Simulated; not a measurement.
# Dipole-allowed lines with 68 electrons: Pa²³⁺

Aim: excitation energies and oscillator strengths as poles of the dipole polarisability below minus the highest eigenvalue. Time-dependent linear response with the Hartree and adiabatic LDA kernel follows each ground state; no spin-orbit coupling. Its values go to the run's result record, not to the log.

The numbers are computed with a radial shooting solver on a logarithmic mesh, Libxc functionals (scalar-relativistic Kohn-Sham, LDA (Slater exchange, Perdew-Wang correlation), spin-polarised, spherical densities, finite nucleus), except any that are marked as measured or tabulated.

2 further runs of the same task are left out: 2 set aside as unsound or not needed.

### 1 The atom as given

- species: Pa²³⁺ ([Xe] 4f14)

In the logs a row gives level, spin channel, occupation and eigenvalue; Etot, Ekin, Encl (electron-nucleus), Eh (Hartree) and Exc are energies, all in hartree; err is the last residual, it the number of iterations.

### 2 Pa²³⁺, [Xe] 4f14

Settings of this run:

```text
Z 91
configuration [Xe] 4f14 6s0 5d0 6p0 5f0
relativity scalar-relativistic
functional lda,pw
spin polarised
nucleus finite rms 5.6995 fm
c 137.035999084
response adiabatic LDA kernel, real frequencies
```

On the command line:

```sh
$ python run_ks.py task.json out
```

The same process makes all the runs of this session.

Log:

```text
1s      1   1.0000       -4165.87852370
2s      1   1.0000        -792.32967933
2p      1   3.0000        -664.82574592
3s      1   1.0000        -214.05729412
3p      1   3.0000        -178.52660257
3d      1   5.0000        -147.08546392
4s      1   1.0000         -68.46220629
4p      1   3.0000         -56.77503124
4d      1   5.0000         -44.82401006
4f      1   7.0000         -32.10933799
5s      1   1.0000         -28.87453697
5p      1   3.0000         -24.88058437
6s      1   0.0000         -15.94804994
5d      1   0.0000         -20.47553464
6p      1   0.0000         -14.19569371
5f      1   0.0000         -15.93650467
1s      2   1.0000       -4165.87852370
2s      2   1.0000        -792.32967933
2p      2   3.0000        -664.82574592
3s      2   1.0000        -214.05729412
3p      2   3.0000        -178.52660257
3d      2   5.0000        -147.08546392
4s      2   1.0000         -68.46220629
4p      2   3.0000         -56.77503124
4d      2   5.0000         -44.82401006
4f      2   7.0000         -32.10933799
5s      2   1.0000         -28.87453697
5p      2   3.0000         -24.88058437
6s      2   0.0000         -15.94804994
5d      2   0.0000         -20.47553464
6p      2   0.0000         -14.19569371
5f      2   0.0000         -15.93650467
Etot -26980.61910521631
Ekin 31572.580716869805
Encl -66788.80724592239
Eh 8663.245807685787
Exc -427.6383838495127
err 1.412267264861092e-08
it 14
```

Highest occupied level: 5p at -677.04 eV. Lines from the response step: 140.07 eV (5p-5d), f = 5.32; 243.86 eV (5p-6s), f = 1.16; 321.82 eV (unassigned), f = 0.947; 346.13 eV (5p-6d), f = 0.339; 401.19 eV (unassigned), f = 0.305; 455.84 eV (5p-7d), f = 0.129.

From the orbitals of this run (lengths in bohr):

| level | occupation | energy (eV) | <r> | outermost maximum (interpolated) | 90 % within | nodes |
| --- | --- | --- | --- | --- | --- | --- |
| 4d | 10 | -1219.7 | 0.3606 | 0.332 | 0.533 | 1 |
| 4f | 14 | -873.74 | 0.3544 | 0.288 | 0.547 | 0 |
| 5s | 2 | -785.72 | 0.6477 | 0.630 | 0.905 | 4 |
| 5p | 6 | -677.04 | 0.7073 | 0.688 | 0.992 | 3 |
| 5d | 0 | -557.17 | 0.7745 | 0.750 | 1.10 | 2 |
| 6s | 0 | -433.97 | 1.115 | 1.14 | 1.54 | 5 |
| 5f | 0 | -433.65 | 0.8611 | 0.826 | 1.24 | 1 |
| 6p | 0 | -386.28 | 1.209 | 1.24 | 1.67 | 4 |

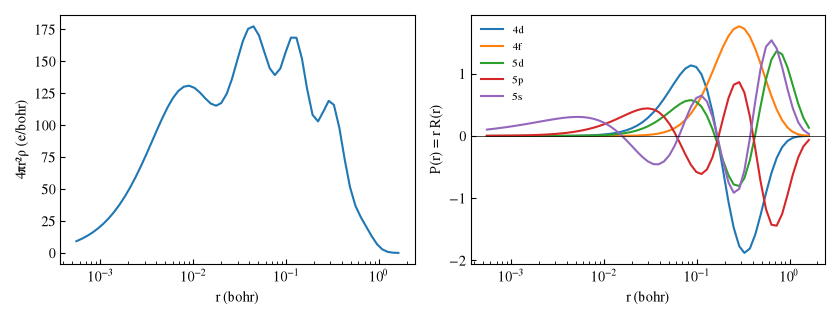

Left: shells in the radial density. Right: radial functions of the outer levels.

### 3 What came out

| species | −ε(HOMO) (eV) | lowest orbital gap (eV) | first line (eV) | f | strongest line (eV) | its f | static α (bohr³) | measured (eV) |
| --- | --- | --- | --- | --- | --- | --- | --- | --- |
| Pa²³⁺ | 677.04 | 5p-5d 119.87 | 140.07 | 5.32 | 140.07 | 5.32 | 0.2569 | - |

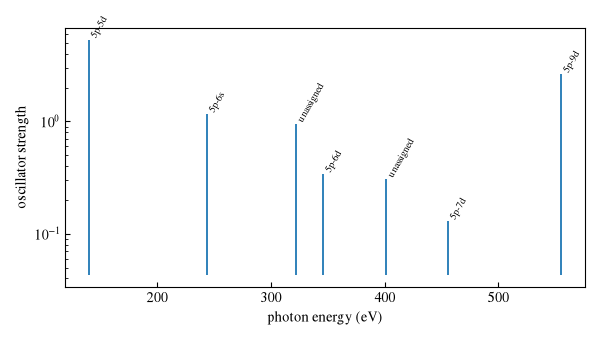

Lines of Pa²³⁺.

In Pa²³⁺ the response moves the first line 20.206 eV above the bare orbital gap, and the lines found carry 90 % of the static polarisability. Very weak lines can be missed, and lines above minus the highest eigenvalue dissolve into this model's continuum.

Timing: 3 timed runs behind this needed 18 to 24 s of wall time each, on one thread (processor not recorded).
